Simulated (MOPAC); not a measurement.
# Energy and gradient calculation, with input and output: C3H4F2O

- system: C3H4F2O
- method: PM6, closed shell (MOPAC 23.2.5)

The geometry comes from this level: GFN2-xTB.

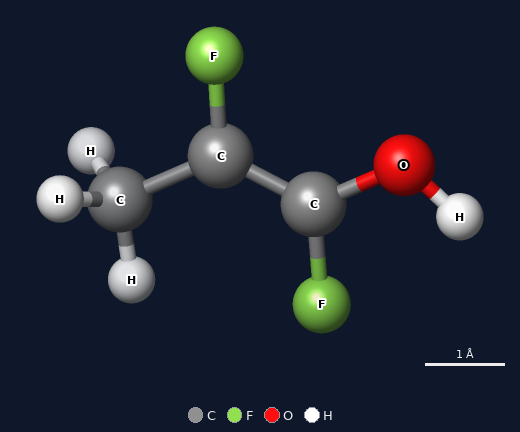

Fig. 1: The input geometry (ball-and-stick view, seen at a tilt). Bond lengths as drawn: C–C 1.33 to 1.49 Å, C–F 1.35 to 1.36 Å, C–H 1.08 to 1.09 Å, C–O 1.34 Å and H–O 0.97 Å.

Input file (calc.mop)
```
PM6 1SCF BONDS GRADIENTS DISP AUX(PRECISION=6) THREADS=1
C3H4F2O, PM6

C     -0.669110 1    -1.012480 1     0.874840 1
C      0.284180 1    -0.424370 1    -0.105830 1
F      1.200840 1    -1.290640 1    -0.602210 1
C      0.319220 1     0.835270 1    -0.530000 1
O      1.173560 1     1.366150 1    -1.414540 1
F     -0.586060 1     1.720270 1    -0.047830 1
H     -0.122620 1    -1.411450 1     1.728690 1
H     -1.216280 1    -1.832720 1     0.411740 1
H     -1.368700 1    -0.255780 1     1.214250 1
H      0.984970 1     2.305750 1    -1.529110 1
```

Hardware: 1 thread of Intel Xeon (Sapphire Rapids), 16 GiB of memory available, shared host.

Command:
```bash
mopac calc.mop
```

The program's output
```
MOPAC v23.2.5
PM6 CALCULATION RESULTS

 *  PM6        - The PM6 Hamiltonian to be used
 *  1SCF       - DO 1 SCF AND THEN STOP
 *  THREADS=1  - MULTI-THREADING NOT USED
 *  AUX        - OUTPUT AUXILIARY INFORMATION
 *  GRADIENTS  - ALL GRADIENTS TO BE PRINTED
 *  DISP       - PRINT DISPERSION AND HYDROGEN BOND ENERGIES
 *  BONDS      - FINAL BOND-ORDER MATRIX TO BE PRINTED
PM6 1SCF BONDS GRADIENTS DISP AUX(PRECISION=6) THREADS=1
 C3H4F2O, PM6

   ATOM   CHEMICAL          X               Y               Z
  NUMBER   SYMBOL      (ANGSTROMS)     (ANGSTROMS)     (ANGSTROMS)

     1       C         -0.66911000  *  -1.01248000  *   0.87484000  *
     2       C          0.28418000  *  -0.42437000  *  -0.10583000  *
     3       F          1.20084000  *  -1.29064000  *  -0.60221000  *
     4       C          0.31922000  *   0.83527000  *  -0.53000000  *
     5       O          1.17356000  *   1.36615000  *  -1.41454000  *
     6       F         -0.58606000  *   1.72027000  *  -0.04783000  *
     7       H         -0.12262000  *  -1.41145000  *   1.72869000  *
     8       H         -1.21628000  *  -1.83272000  *   0.41174000  *
     9       H         -1.36870000  *  -0.25578000  *   1.21425000  *
    10       H          0.98497000  *   2.30575000  *  -1.52911000  *

          CARTESIAN COORDINATES

    NO.       ATOM           X           Y           Z

     1         C         -0.6691     -1.0125      0.8748
     2         C          0.2842     -0.4244     -0.1058
     3         F          1.2008     -1.2906     -0.6022
     4         C          0.3192      0.8353     -0.5300
     5         O          1.1736      1.3661     -1.4145
     6         F         -0.5861      1.7203     -0.0478
     7         H         -0.1226     -1.4115      1.7287
     8         H         -1.2163     -1.8327      0.4117
     9         H         -1.3687     -0.2558      1.2143
    10         H          0.9850      2.3058     -1.5291

           Empirical Formula: C3 H4 O F2  =    10 atoms

      MOLECULAR POINT GROUP   :   Cs

      RHF CALCULATION, NO. OF DOUBLY OCCUPIED LEVELS = 18

 -------------------------------------------------------------------------------
 PM6 1SCF BONDS GRADIENTS DISP AUX(PRECISION=6) THREADS=1
 C3H4F2O, PM6

     1SCF WAS SPECIFIED, SO BFGS WAS NOT USED
     SCF FIELD WAS ACHIEVED

                              PM6 CALCULATION

          FINAL HEAT OF FORMATION =       -130.40490 KCAL/MOL =    -545.61412 KJ/MOL

          TOTAL ENERGY            =     -38169.35227 KCAL/MOL = ELECTRONIC ENERGY + CORE-CORE REPULSION
          ENERGY OF ATOMS         =      38038.94735 KCAL/MOL
                              SUM =       -130.40492 KCAL/MOL
          DISPERSION ENERGY       =          0.00000 KCAL/MOL
                              SUM =       -130.40492 KCAL/MOL = FINAL HEAT OF FORMATION

          TOTAL ENERGY            =      -1655.17977 EV
          ELECTRONIC ENERGY       =      -4851.58721 EV
          CORE-CORE REPULSION     =       3196.40744 EV
          COSMO AREA              =        115.18 SQUARE ANGSTROMS
          COSMO VOLUME            =        100.04 CUBIC ANGSTROMS

          GRADIENT NORM           =         66.25184          =       20.95067 PER ATOM
          IONIZATION POTENTIAL    =          9.574846 EV
          HOMO LUMO ENERGIES (EV) =         -9.575  0.497
          NO. OF FILLED LEVELS    =         18
          MOLECULAR WEIGHT        =         94.0608         POINT GROUP:  Cs

          MOLECULAR DIMENSIONS (Angstroms)

            Atom       Atom       Distance
            H    10    H     8     5.07339
            F     6    F     3     3.22629
            H    10    H     7     1.72984

          SCF CALCULATIONS        =          1

          WALL-CLOCK TIME         =      0.008 SECONDS
          COMPUTATION TIME        =      0.008 SECONDS

          LARGEST ATOMIC GRADIENTS

          Atom     Label                     Cartesian Gradients           Cartesian Coordinates       |Gradient|
                                           X          Y          Z        X          Y          Z

             2       C                 -12.250     34.537     -0.572    0.28418   -0.42437   -0.10583     36.650
             4       C                  23.287    -14.038    -15.124    0.31922    0.83527   -0.53000     31.114
             6       F                 -17.751      5.569     13.173   -0.58606    1.72027   -0.04783     22.796
            10       H                  -3.829    -19.227      8.915    0.98497    2.30575   -1.52911     21.536
             1       C                 -14.503     -5.109     13.643   -0.66911   -1.01248    0.87484     20.557
             3       F                  12.093    -13.187     -6.015    1.20084   -1.29064   -0.60221     18.876
             9       H                   9.084     -1.246     -7.081   -1.36870   -0.25578    1.21425     11.585
             8       H                   6.741      6.176      0.656   -1.21628   -1.83272    0.41174      9.166
             7       H                  -0.955      3.226     -8.423   -0.12262   -1.41145    1.72869      9.070
             5       O                  -1.916      3.299      0.827    1.17356    1.36615   -1.41454      3.903

       FINAL  POINT  AND  DERIVATIVES

   PARAMETER     ATOM    TYPE            VALUE        GRADIENT
      1          1  C    CARTESIAN X    -0.669110    -14.502884  KCAL/ANGSTROM
      2          1  C    CARTESIAN Y    -1.012480     -5.109061  KCAL/ANGSTROM
      3          1  C    CARTESIAN Z     0.874840     13.643197  KCAL/ANGSTROM
      4          2  C    CARTESIAN X     0.284180    -12.250123  KCAL/ANGSTROM
      5          2  C    CARTESIAN Y    -0.424370     34.537090  KCAL/ANGSTROM
      6          2  C    CARTESIAN Z    -0.105830     -0.571581  KCAL/ANGSTROM
      7          3  F    CARTESIAN X     1.200840     12.092735  KCAL/ANGSTROM
      8          3  F    CARTESIAN Y    -1.290640    -13.186513  KCAL/ANGSTROM
      9          3  F    CARTESIAN Z    -0.602210     -6.014808  KCAL/ANGSTROM
     10          4  C    CARTESIAN X     0.319220     23.286640  KCAL/ANGSTROM
     11          4  C    CARTESIAN Y     0.835270    -14.037971  KCAL/ANGSTROM
     12          4  C    CARTESIAN Z    -0.530000    -15.123719  KCAL/ANGSTROM
     13          5  O    CARTESIAN X     1.173560     -1.915681  KCAL/ANGSTROM
     14          5  O    CARTESIAN Y     1.366150      3.298642  KCAL/ANGSTROM
     15          5  O    CARTESIAN Z    -1.414540      0.827052  KCAL/ANGSTROM
     16          6  F    CARTESIAN X    -0.586060    -17.751220  KCAL/ANGSTROM
     17          6  F    CARTESIAN Y     1.720270      5.569123  KCAL/ANGSTROM
     18          6  F    CARTESIAN Z    -0.047830     13.173009  KCAL/ANGSTROM
     19          7  H    CARTESIAN X    -0.122620     -0.954526  KCAL/ANGSTROM
     20          7  H    CARTESIAN Y    -1.411450      3.225572  KCAL/ANGSTROM
     21          7  H    CARTESIAN Z     1.728690     -8.422821  KCAL/ANGSTROM
     22          8  H    CARTESIAN X    -1.216280      6.740832  KCAL/ANGSTROM
     23          8  H    CARTESIAN Y    -1.832720      6.176223  KCAL/ANGSTROM
     24          8  H    CARTESIAN Z     0.411740      0.656475  KCAL/ANGSTROM
     25          9  H    CARTESIAN X    -1.368700      9.083566  KCAL/ANGSTROM
     26          9  H    CARTESIAN Y    -0.255780     -1.246249  KCAL/ANGSTROM
     27          9  H    CARTESIAN Z     1.214250     -7.081409  KCAL/ANGSTROM
     28         10  H    CARTESIAN X     0.984970     -3.829339  KCAL/ANGSTROM
     29         10  H    CARTESIAN Y     2.305750    -19.226856  KCAL/ANGSTROM
     30         10  H    CARTESIAN Z    -1.529110      8.914604  KCAL/ANGSTROM

   ATOM   CHEMICAL          X               Y               Z
  NUMBER   SYMBOL      (ANGSTROMS)     (ANGSTROMS)     (ANGSTROMS)

     1       C         -0.66911000  *  -1.01248000  *   0.87484000  *
     2       C          0.28418000  *  -0.42437000  *  -0.10583000  *
     3       F          1.20084000  *  -1.29064000  *  -0.60221000  *
     4       C          0.31922000  *   0.83527000  *  -0.53000000  *
     5       O          1.17356000  *   1.36615000  *  -1.41454000  *
     6       F         -0.58606000  *   1.72027000  *  -0.04783000  *
     7       H         -0.12262000  *  -1.41145000  *   1.72869000  *
     8       H         -1.21628000  *  -1.83272000  *   0.41174000  *
     9       H         -1.36870000  *  -0.25578000  *   1.21425000  *
    10       H          0.98497000  *   2.30575000  *  -1.52911000  *

                             CARTESIAN COORDINATES

   1    C       -0.669110000    -1.012480000     0.874840000
   2    C        0.284180000    -0.424370000    -0.105830000
   3    F        1.200840000    -1.290640000    -0.602210000
   4    C        0.319220000     0.835270000    -0.530000000
   5    O        1.173560000     1.366150000    -1.414540000
   6    F       -0.586060000     1.720270000    -0.047830000
   7    H       -0.122620000    -1.411450000     1.728690000
   8    H       -1.216280000    -1.832720000     0.411740000
   9    H       -1.368700000    -0.255780000     1.214250000
  10    H        0.984970000     2.305750000    -1.529110000

           Empirical Formula: C3 H4 O F2  =    10 atoms

      MOLECULAR POINT GROUP   :   Cs

                  EIGENVALUES
 -42.38154 -41.75817 -32.03802 -28.30380 -25.29570 -20.52205 -20.07403 -18.07505
 -17.76890 -16.82691 -16.76100 -15.88357 -14.64892 -14.46940 -14.04574 -14.00769
 -13.86575  -9.57485   0.49655   1.61892   1.74252   3.25033   3.78439   4.04680
   4.87346   5.32763   5.39382   6.25295

              NET ATOMIC CHARGES AND DIPOLE CONTRIBUTIONS

  ATOM NO.   TYPE          CHARGE      No. of ELECS.   s-Pop       p-Pop
    1          C          -0.446925        4.4469     1.07499     3.37194
    2          C           0.028609        3.9714     1.09785     2.87354
    3          F          -0.117475        7.1175     1.97212     5.14536
    4          C           0.258556        3.7414     1.08864     2.65281
    5          O          -0.413170        6.4132     1.78638     4.62679
    6          F          -0.170333        7.1703     1.97222     5.19811
    7          H           0.176637        0.8234     0.82336
    8          H           0.176689        0.8233     0.82331
    9          H           0.173833        0.8262     0.82617
   10          H           0.333579        0.6664     0.66642
 DIPOLE           X         Y         Z       TOTAL
 POINT-CHG.    -1.356     0.490     1.015     1.764
 HYBRID         0.154     0.577    -0.306     0.671
 SUM           -1.202     1.067     0.710     1.758

          ATOMIC ORBITAL ELECTRON POPULATIONS

     Atom    s        px        py        pz
    1  C   1.07499   1.10748   1.15966   1.10480
    2  C   1.09785   0.96364   0.88280   1.02710
    3  F   1.97212   1.61805   1.65264   1.87467
    4  C   1.08864   0.85135   0.88479   0.91667
    5  O   1.78638   1.60003   1.39284   1.63392
    6  F   1.97222   1.65025   1.66283   1.88503
    7  H   0.82336
    8  H   0.82331
    9  H   0.82617
   10  H   0.66642

          BONDING CONTRIBUTION OF EACH M.O.

  0.1847  0.1611  1.2656  1.8415  1.8576  1.6402  1.7673  0.9756  0.4252  0.3889
  0.2336  1.1006  1.3505  1.0107  0.8415  1.4534  1.8563  1.3583 -2.2821 -2.0513
 -1.9503 -1.9934 -1.8675 -1.9132 -1.8510 -1.9487 -1.9489 -1.9062

            (VALENCIES)   BOND ORDERS

     1  C     (3.912)     2  C 1.004     9  H 0.959     7  H 0.954     8  H 0.954     3  F 0.014     4  C 0.014
                          5  O 0.010

     2  C     (3.933)     4  C 1.811     1  C 1.004     3  F 0.979     5  O 0.094     6  F 0.032

     3  F     (1.054)     2  C 0.979     4  C 0.035     6  F 0.015     1  C 0.014

     4  C     (3.886)     2  C 1.811     5  O 1.062     6  F 0.939     3  F 0.035     1  C 0.014

     5  O     (2.089)     4  C 1.062    10  H 0.867     2  C 0.094     6  F 0.050     1  C 0.010

     6  F     (1.044)     4  C 0.939     5  O 0.050     2  C 0.032     3  F 0.015

     7  H     (0.969)     1  C 0.954

     8  H     (0.969)     1  C 0.954

     9  H     (0.970)     1  C 0.959

    10  H     (0.889)     5  O 0.867

 *                    *
 * JOB ENDED NORMALLY *
 *                    *

 TOTAL JOB TIME:             0.02 SECONDS

 == MOPAC DONE ==
```

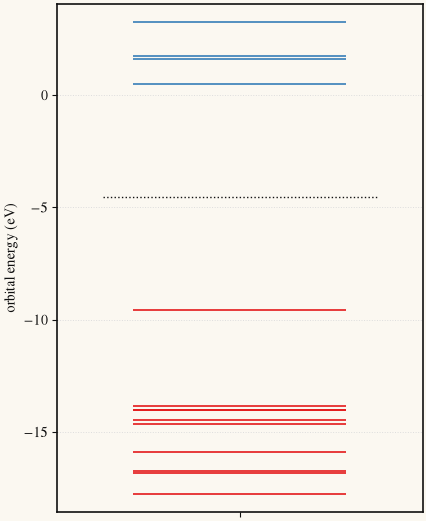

Fig. 2: Orbital energies near the frontier; the dotted line parts filled from empty levels, and levels within 0.02 eV of each other stand side by side. Highest filled −9.57 eV, lowest empty 0.50 eV, 10.07 eV apart.

Key numbers

- outcome: converged
- total energy: −60.826735 hartree
- dispersion energy: 0.000000 hartree
- heat of formation: −130.40 kcal/mol
- basis functions: 28
- largest force: 1.589 eV/Å
- HOMO: −9.57 eV
- LUMO: 0.50 eV
- dipole moment: 1.76 D
- peak memory: 0.067 GiB

Remarks

MOPAC's energies along a path are heats of formation.
